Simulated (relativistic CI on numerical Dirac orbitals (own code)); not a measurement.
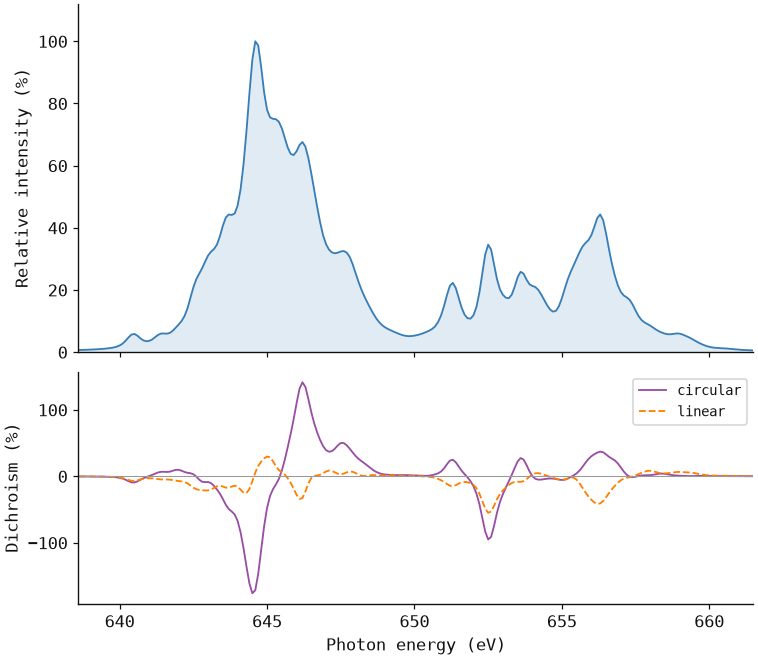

Computed core-level spectrum (absorption) of an ion of charge +3 in a field of Oh symmetry with 10Dq = 10,300 cm⁻¹. Multiplet model: relativistic Dirac–Coulomb–Breit theory, one configuration a step, Slater integrals scaled by 0.8, 80 K, Voigt broadening (Lorentzian 0.4 eV, Gaussian 0.3 eV full widths), computed with a radial Dirac CI code. Dichroism is for the ground state at zero temperature, magnetised by an exchange field of 10 meV on Sz (linear: z less the mean of x and y).

Question: Which element and which edge or line is it?

Answer: L₂,₃ X-ray absorption of Mn³⁺ (manganese, Z = 25), initial configuration [Ar] 3d⁴. The main maxima lie at 644.6 eV (100), 646.2 eV (68), 647.6 eV (33), 651.3 eV (22), 652.5 eV (35), 653.6 eV (26) and 656.3 eV (44), heights in % of the largest; the centroid is at 648.5 eV. The lower edge holds 0.65 of the intensity (branching ratio, edges parted at 650 eV, split at the minimum of the curve and uncertain by about 0.02), and the core spin-orbit splitting of the orbitals is 10.8 eV. The ground state has S = 2.00. The circular dichroism (Δm = −1 less Δm = +1) is largest at 644.5 eV, −176 % of the isotropic maximum; its integrals over the lower and upper edge are 0.009 and 0.001 of the sum over the three polarisations. The magnetised ground state has ⟨Lz⟩ = 0.13 and ⟨Sz⟩ = −1.99.

Caveat: free-ion energies, so absolute edge positions are off by a few eV from solids.
